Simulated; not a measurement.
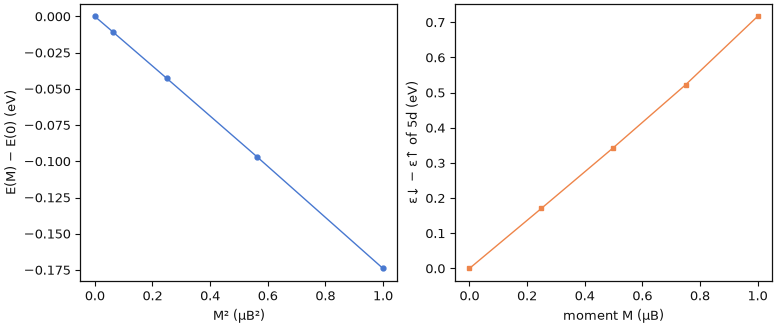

For La²⁺ in [Xe] 5d1, the spin moment of the 5d shell is fixed at a series of values. Theory: scalar-relativistic Kohn-Sham, PBE, spin-polarised, spherical densities, finite nucleus (computed with the in-house radial solver). The plot shows the energy and the exchange splitting.

Describe both curves.

The energy falls with the moment, to −0.174 eV at M = 1 μB, the largest moment run; with one electron or hole in the shell the exact energy would hardly depend on M, so most of the fall is the functional's fractional-spin error. A fit E = −I M²/4 gives an exchange integral I of about 0.69 eV, and the exchange splitting grows nearly in proportion to M, to 0.717 eV (0.72 eV per μB).

Timing: 5 timed runs behind this took 0.23 to 0.26 s of wall time each (median 0.24 s), on one thread (processor not recorded).
